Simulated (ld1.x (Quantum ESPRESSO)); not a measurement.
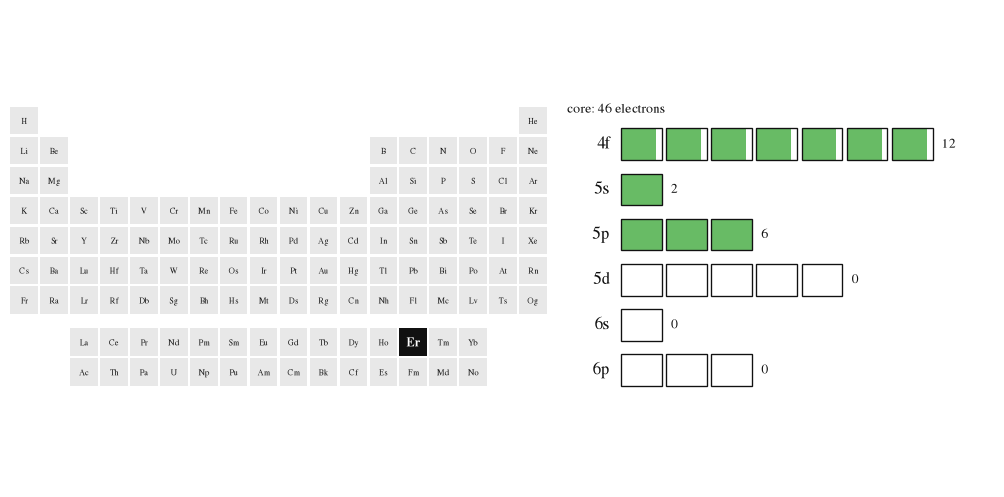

Fig. 1: Left, the place of erbium in the periodic table; right, the valence shells of the reference configuration: a box for each of the 2l + 1 orbitals, shaded by the share of the shell that is filled, with the electron count at the right.

Pseudopotential generation for Er (part 1 of 3)

- system: erbium (Er, Z = 68), core [Kr] 4d10, reference valence 4f12 5s2 5p6 5d0 6s0 6p0 (an ion of charge +2), valence charge 22.
- method: PAW potential, LDA (PZ), fully relativistic, made with ld1.x (Quantum ESPRESSO) 7.5

**Input file**
```
 &input
   title='Er', zed=68., rel=2, dft='PZ', iswitch=3,
   config='[Xe] 4f12 5d0 6s0 6p0', rel_dist='average',
   nld=7, rlderiv=3.85, eminld=-7.0, emaxld=5.0, deld=0.02
 /
 &inputp
   pseudotype=3, lpaw=.true., tm=.true., lloc=-2, rcloc=2.05,
   nlcc=.true., new_core_ps=.true., rcore=1.05,
   which_augfun='BESSEL', rmatch_augfun=0.85,
   file_pseudopw='Er.UPF', file_wfcaegen='ae.wfc', file_wfcncgen='nc.wfc', file_beta='beta', file_chi='chi', file_wfcusgen='us.wfc'
 /
8
5S  1  0   2.00   0.00  1.60  1.70  0.0
6S  2  0   0.00   0.00  1.60  1.70  0.0
5P  2  1   6.00   0.00  1.38  1.46  0.0
6P  3  1   0.00   0.00  1.38  1.46  0.0
5D  3  2   0.00   0.00  2.85  3.55  0.0
5D  3  2   0.00   1.95  2.85  3.55  0.0
4F  4  3  12.00   0.00  1.05  1.45  0.0
4F  4  3   0.00   2.90  1.05  1.45  0.0
 &test
   configts(1)='4f12 5s2 5p6 5d0 6s0 6p0'
 /
```

**Input of the test run**
```
 &input
   title='Er', zed=68., rel=2, dft='PZ', iswitch=2,
   config='[Xe] 4f12 5d0 6s0 6p0', rel_dist='average'
 /
 &test
   file_pseudo='Er.UPF', nconf=8,
   configts(1)='4f12 5s2 5p6 5d0 6s0 6p0',
   configts(2)='4f12 5s2 5p6 5d0 6s2 6p0',
   configts(3)='4f12 5s2 5p6 5d0 6s1 6p0',
   configts(4)='4f11 5s2 5p6 5d0 6s0 6p0',
   configts(5)='4f12 5s2 5p6 5d0 6s0 6p1',
   configts(6)='4f11 5s2 5p6 5d1 6s1 6p0',
   configts(7)='4f12 5s2 5p6 5d0 6s0 6p2',
   configts(8)='4f12 5s2 5p6 5d1 6s1 6p0'
 /
```

Hardware: 1 CPU thread, shared host.

Command:
```bash
ld1.x < Er.in > Er.out
```

**The program's output**
```
     Program LD1 v.7.5
     --------------------------- All-electron run ----------------------------

     Er
     dirac relativistic calculation

     atomic number is 68.00
     dft =PZ   lsd =0 sic =0 latt =0  beta=0.20 tr2=1.0E-14
     Exchange-correlation= PZ
                           (   1   1   0   0   0   0   0)
     mesh =1267 r(mesh) = 100.03222 a.u. xmin = -7.00 dx = 0.01250
     1 Ry =  13.60569312 eV, c = 137.03599908

     n l j   nl                  e(Ry)          e(Ha)          e(eV)
     Spin orbit split results
     1 0 0.5 1S 1( 2.00)     -4209.4088     -2104.7044    -57271.9250
     2 0 0.5 2S 1( 2.00)      -707.7248      -353.8624     -9629.0862
     2 1 0.5 2P 1( 2.00)      -674.3498      -337.1749     -9174.9970
     2 1 1.5 2P 1( 4.00)      -607.0330      -303.5165     -8259.1044
     3 0 0.5 3S 1( 2.00)      -159.3418       -79.6709     -2167.9556
     3 1 0.5 3P 1( 2.00)      -144.6722       -72.3361     -1968.3661
     3 1 1.5 3P 1( 4.00)      -130.5384       -65.2692     -1776.0655
     4 0 0.5 4S 1( 2.00)       -32.2323       -16.1162      -438.5434
     4 1 0.5 4P 1( 2.00)       -26.3732       -13.1866      -358.8258
     4 1 1.5 4P 1( 4.00)       -23.1787       -11.5894      -315.3628
     3 2 1.5 3D 1( 4.00)      -105.3723       -52.6862     -1433.6633
     3 2 2.5 3D 1( 6.00)      -102.2806       -51.1403     -1391.5980
     5 0 0.5 5S 1( 2.00)        -4.8860        -2.4430       -66.4771
     5 1 0.5 5P 1( 2.00)        -3.2994        -1.6497       -44.8904
     5 1 1.5 5P 1( 4.00)        -2.8985        -1.4492       -39.4355
     4 2 1.5 4D 1( 4.00)       -13.5215        -6.7608      -183.9700
     4 2 2.5 4D 1( 6.00)       -12.9413        -6.4706      -176.0747
     4 3 2.5 4F 1( 5.14)        -1.3481        -0.6740       -18.3413
     4 3 3.5 4F 1( 6.86)        -1.2680        -0.6340       -17.2518
     5 2 1.5 5D 1( 0.00)        -1.0204        -0.5102       -13.8827
     5 2 2.5 5D 1( 0.00)        -0.9935        -0.4968       -13.5173
     6 0 0.5 6S 1( 0.00)        -1.0943        -0.5472       -14.8892
     6 1 0.5 6P 1( 0.00)        -0.7824        -0.3912       -10.6448
     6 1 1.5 6P 1( 0.00)        -0.7313        -0.3656        -9.9493
     Averaged results
     1 0     1S 1( 2.00)     -4209.4088     -2104.7044    -57271.9250
     2 0     2S 1( 2.00)      -707.7248      -353.8624     -9629.0862
     2 1     2P 1( 6.00)      -629.4719      -314.7360     -8564.4019
     3 0     3S 1( 2.00)      -159.3418       -79.6709     -2167.9556
     3 1     3P 1( 6.00)      -135.2497       -67.6248     -1840.1657
     4 0     4S 1( 2.00)       -32.2323       -16.1162      -438.5434
     4 1     4P 1( 6.00)       -24.2436       -12.1218      -329.8505
     3 2     3D 1(10.00)      -103.5173       -51.7586     -1408.4241
     5 0     5S 1( 2.00)        -4.8860        -2.4430       -66.4771
     5 1     5P 1( 6.00)        -3.0321        -1.5160       -41.2538
     4 2     4D 1(10.00)       -13.1734        -6.5867      -179.2328
     4 3     4F 1(12.00)        -1.3023        -0.6512       -17.7187
     5 2     5D 1( 0.00)        -1.0042        -0.5021       -13.6635
     6 0     6S 1( 0.00)        -1.0943        -0.5472       -14.8892
     6 1     6P 1( 0.00)        -0.7483        -0.3742       -10.1811

     final scf error:  4.8E-15 reached in  27 iterations

     Etot =  -26181.501837 Ry,  -13090.750919 Ha, -356217.479493 eV

     Ekin =   28896.388169 Ry,   14448.194084 Ha,  393155.389787 eV
     Encl =  -64733.539444 Ry,  -32366.769722 Ha, -880744.672441 eV
     Eh   =   10196.879130 Ry,    5098.439565 Ha,  138735.608249 eV
     Exc  =    -541.229691 Ry,    -270.614846 Ha,   -7363.805088 eV

     normalization and overlap integrals

     s(1S/1S) =  1.000000  <r> =   0.0204  <r2> =    0.0006  r(max) =   0.0128
     s(2S/2S) =  1.000000  <r> =   0.0859  <r2> =    0.0088  r(max) =   0.0738
     s(2P/2P) =  1.000000  <r> =   0.0715  <r2> =    0.0063  r(max) =   0.0553
     s(2P/2P) =  1.000000  <r> =   0.0788  <r2> =    0.0076  r(max) =   0.0611
     s(3S/3S) =  1.000000  <r> =   0.2251  <r2> =    0.0580  r(max) =   0.2081
     s(3P/3P) =  1.000000  <r> =   0.2148  <r2> =    0.0537  r(max) =   0.1955
     s(3P/3P) =  1.000000  <r> =   0.2285  <r2> =    0.0605  r(max) =   0.2081
     s(4S/4S) =  1.000000  <r> =   0.5084  <r2> =    0.2921  r(max) =   0.4750
     s(4P/4P) =  1.000000  <r> =   0.5173  <r2> =    0.3050  r(max) =   0.4750
     s(4P/4P) =  1.000000  <r> =   0.5491  <r2> =    0.3434  r(max) =   0.5056
     s(3D/3D) =  1.000000  <r> =   0.2013  <r2> =    0.0477  r(max) =   0.1641
     s(3D/3D) =  1.000000  <r> =   0.2056  <r2> =    0.0496  r(max) =   0.1683
     s(5S/5S) =  1.000000  <r> =   1.2522  <r2> =    1.7678  r(max) =   1.1113
     s(5P/5P) =  1.000000  <r> =   1.4114  <r2> =    2.2674  r(max) =   1.2129
     s(5P/5P) =  1.000000  <r> =   1.5205  <r2> =    2.6321  r(max) =   1.3073
     s(4D/4D) =  1.000000  <r> =   0.5777  <r2> =    0.3880  r(max) =   0.5056
     s(4D/4D) =  1.000000  <r> =   0.5890  <r2> =    0.4032  r(max) =   0.5184
     s(4F/4F) =  1.000000  <r> =   0.8094  <r2> =    0.8899  r(max) =   0.5056
     s(4F/4F) =  1.000000  <r> =   0.8285  <r2> =    0.9394  r(max) =   0.5120
     s(5D/5D) =  1.000000  <r> =   2.3755  <r2> =    6.6321  r(max) =   1.8552
     s(5D/5D) =  1.000000  <r> =   2.4327  <r2> =    6.9489  r(max) =   1.9261
     s(6S/6S) =  1.000000  <r> =   3.2609  <r2> =   11.9065  r(max) =   2.9095
     s(6P/6P) =  1.000000  <r> =   3.9186  <r2> =   17.2679  r(max) =   3.4660
     s(6P/6P) =  1.000000  <r> =   4.1521  <r2> =   19.3802  r(max) =   3.6895

     ------------------------ End of All-electron run ------------------------

     --------------------- Generating PAW atomic setup --------------------

      Generating local potential from pseudized AE potential:
      Matching radius rcloc =   2.0500
      Enforcing V''(0)=0 (lloc=-2)

      Local pseudo, rcloc= 2.025 Estimated cut-off energy=     7.65 Ry

      Computing core charge for nlcc:

       r > 1.06 : true rho core
      Core charge pseudized with two Bessel functions
      Integrated core pseudo-charge :  12.17

     Fully relativistic calculation: |psi|^2

     Wfc 5S LC norm =  0.99969643 SC norm =  0.00030357 missing  0.00000000
     Speed at rcutus      0.558 a.u.,  v/c =  0.004069,  (v/c)^2 = -0.00001655

     Wfc 6S LC norm =  0.99995044 SC norm =  0.00004835 missing  0.00000121
     Speed at rcutus      0.308 a.u.,  v/c =  0.002244,  (v/c)^2 =  0.00000504

     Wfc 5P LC norm =  0.99976270 SC norm =  0.00023730 missing  0.00000000
     Speed at rcutus      1.329 a.u.,  v/c =  0.009699,  (v/c)^2 =  0.00009406

     Wfc 5P LC norm =  0.99979513 SC norm =  0.00020486 missing  0.00000001
     Speed at rcutus      1.460 a.u.,  v/c =  0.010651,  (v/c)^2 =  0.00011345

     Wfc 6P LC norm =  0.99996400 SC norm =  0.00003575 missing  0.00000025
     Speed at rcutus      0.331 a.u.,  v/c =  0.002417,  (v/c)^2 =  0.00000584

     Wfc 6P LC norm =  0.99996698 SC norm =  0.00003024 missing  0.00000277
     Speed at rcutus      0.448 a.u.,  v/c =  0.003270,  (v/c)^2 =  0.00001070

     Wfc 5D LC norm =  0.99991995 SC norm =  0.00008001 missing  0.00000005
     Speed at rcutus      0.230 a.u.,  v/c =  0.001676,  (v/c)^2 =  0.00000281

     Wfc 5D LC norm =  0.99992401 SC norm =  0.00007504 missing  0.00000095
     Speed at rcutus      0.246 a.u.,  v/c =  0.001798,  (v/c)^2 =  0.00000323

     Wfc 4F LC norm =  0.99935932 SC norm =  0.00064068 missing  0.00000000
     Speed at rcutus      0.899 a.u.,  v/c =  0.006559,  (v/c)^2 =  0.00004302

     Wfc 4F LC norm =  0.99937672 SC norm =  0.00062326 missing  0.00000002
     Speed at rcutus      0.929 a.u.,  v/c =  0.006783,  (v/c)^2 =  0.00004601
      Wfc-us  5S rcutus= 1.700  Estimated cut-off energy=    18.15 Ry
      Wfc-us  6S rcutus= 1.700  Estimated cut-off energy=    33.92 Ry
      Wfc-us  5P rcutus= 1.463  Estimated cut-off energy=    36.64 Ry
      Wfc-us  5P rcutus= 1.463  Estimated cut-off energy=    36.01 Ry
      Wfc-us  6P rcutus= 1.463  Estimated cut-off energy=    43.57 Ry
      Wfc-us  6P rcutus= 1.463  Estimated cut-off energy=    40.72 Ry
      Wfc-us  5D rcutus= 3.510  Estimated cut-off energy=     9.65 Ry
      Wfc-us  5D rcutus= 3.510  Estimated cut-off energy=     9.63 Ry
      Wfc-us  5D rcutus= 3.510  Estimated cut-off energy=    11.58 Ry
      Wfc-us  5D rcutus= 3.510  Estimated cut-off energy=    11.42 Ry
      Wfc-us  4F rcutus= 1.463  Estimated cut-off energy=    74.64 Ry
      Wfc-us  4F rcutus= 1.463  Estimated cut-off energy=    74.52 Ry
      Wfc-us  4F rcutus= 1.463  Estimated cut-off energy=    66.59 Ry
      Wfc-us  4F rcutus= 1.463  Estimated cut-off energy=    66.43 Ry

     Required augmentation: BESSEL   radius:    0.850000
     Suggested rho cutoff for augmentation: 211.63 Ry

     Estimated PAW energy = -871.430451 Ryd

     The PAW screened D coefficients
     1.70838     0.67484     0.00000     0.00000     0.00000     0.00000
     0.00000     0.00000     0.00000     0.00000     0.00000     0.00000
     0.00000     0.00000
     0.67484     0.23647     0.00000     0.00000     0.00000     0.00000
     0.00000     0.00000     0.00000     0.00000     0.00000     0.00000
     0.00000     0.00000
     0.00000     0.00000    -1.24151     0.00000    -0.39827     0.00000
     0.00000     0.00000     0.00000     0.00000     0.00000     0.00000
     0.00000     0.00000
     0.00000     0.00000     0.00000    -0.62582     0.00000    -0.20380
     0.00000     0.00000     0.00000     0.00000     0.00000     0.00000
     0.00000     0.00000
     0.00000     0.00000    -0.39827     0.00000    -0.13439     0.00000
     0.00000     0.00000     0.00000     0.00000     0.00000     0.00000
     0.00000     0.00000
     0.00000     0.00000     0.00000    -0.20380     0.00000    -0.06989
     0.00000     0.00000     0.00000     0.00000     0.00000     0.00000
     0.00000     0.00000
     0.00000     0.00000     0.00000     0.00000     0.00000     0.00000
    -0.47481     0.00000    -0.13764     0.00000     0.00000     0.00000
     0.00000     0.00000
     0.00000     0.00000     0.00000     0.00000     0.00000     0.00000
     0.00000    -0.42496     0.00000    -0.13678     0.00000     0.00000
     0.00000     0.00000
     0.00000     0.00000     0.00000     0.00000     0.00000     0.00000
    -0.13764     0.00000     0.38590     0.00000     0.00000     0.00000
     0.00000     0.00000
     0.00000     0.00000     0.00000     0.00000     0.00000     0.00000
     0.00000    -0.13678     0.00000     0.37779     0.00000     0.00000
     0.00000     0.00000
     0.00000     0.00000     0.00000     0.00000     0.00000     0.00000
     0.00000     0.00000     0.00000     0.00000    -3.75775     0.00000
     0.55439     0.00000
     0.00000     0.00000     0.00000     0.00000     0.00000     0.00000
     0.00000     0.00000     0.00000     0.00000     0.00000    -3.71613
     0.00000     0.51272
     0.00000     0.00000     0.00000     0.00000     0.00000     0.00000
     0.00000     0.00000     0.00000     0.00000     0.55439     0.00000
     0.42937     0.00000
     0.00000     0.00000     0.00000     0.00000     0.00000     0.00000
     0.00000     0.00000     0.00000     0.00000     0.00000     0.51272
     0.00000     0.45526

     The PAW descreened D coefficients (US)
    -7.17194    -2.53659     0.00000     0.00000     0.00000     0.00000
     0.00000     0.00000     0.00000     0.00000     0.00000     0.00000
     0.00000     0.00000
    -2.53659    -0.97059     0.00000     0.00000     0.00000     0.00000
     0.00000     0.00000     0.00000     0.00000     0.00000     0.00000
     0.00000     0.00000
     0.00000     0.00000    -3.91281     0.00000    -1.31049     0.00000
     0.00000     0.00000     0.00000     0.00000     0.00000     0.00000
     0.00000     0.00000
     0.00000     0.00000     0.00000    -2.83054     0.00000    -1.00210
     0.00000     0.00000     0.00000     0.00000     0.00000     0.00000
     0.00000     0.00000
     0.00000     0.00000    -1.31049     0.00000    -0.44740     0.00000
     0.00000     0.00000     0.00000     0.00000     0.00000     0.00000
     0.00000     0.00000
     0.00000     0.00000     0.00000    -1.00210     0.00000    -0.35954
     0.00000     0.00000     0.00000     0.00000     0.00000     0.00000
     0.00000     0.00000
     0.00000     0.00000     0.00000     0.00000     0.00000     0.00000
     8.03099     0.00000     6.32064     0.00000     0.00000     0.00000
     0.00000     0.00000
     0.00000     0.00000     0.00000     0.00000     0.00000     0.00000
     0.00000     7.38631     0.00000     6.27275     0.00000     0.00000
     0.00000     0.00000
     0.00000     0.00000     0.00000     0.00000     0.00000     0.00000
     6.32064     0.00000     0.74395     0.00000     0.00000     0.00000
     0.00000     0.00000
     0.00000     0.00000     0.00000     0.00000     0.00000     0.00000
     0.00000     6.27275     0.00000     0.95084     0.00000     0.00000
     0.00000     0.00000
     0.00000     0.00000     0.00000     0.00000     0.00000     0.00000
     0.00000     0.00000     0.00000     0.00000     3.65188     0.00000
     3.88426     0.00000
     0.00000     0.00000     0.00000     0.00000     0.00000     0.00000
     0.00000     0.00000     0.00000     0.00000     0.00000     3.56617
     0.00000     3.89981
     0.00000     0.00000     0.00000     0.00000     0.00000     0.00000
     0.00000     0.00000     0.00000     0.00000     3.88426     0.00000
     1.54748     0.00000
     0.00000     0.00000     0.00000     0.00000     0.00000     0.00000
     0.00000     0.00000     0.00000     0.00000     0.00000     3.89981
     0.00000     1.65181

     ------------------- End of pseudopotential generation -------------------
```

(Continued in part 2.) Outcome of the run: generated.

Time and hardware: the calculation behind this took 4.6 s of wall time on one thread (processor not recorded).
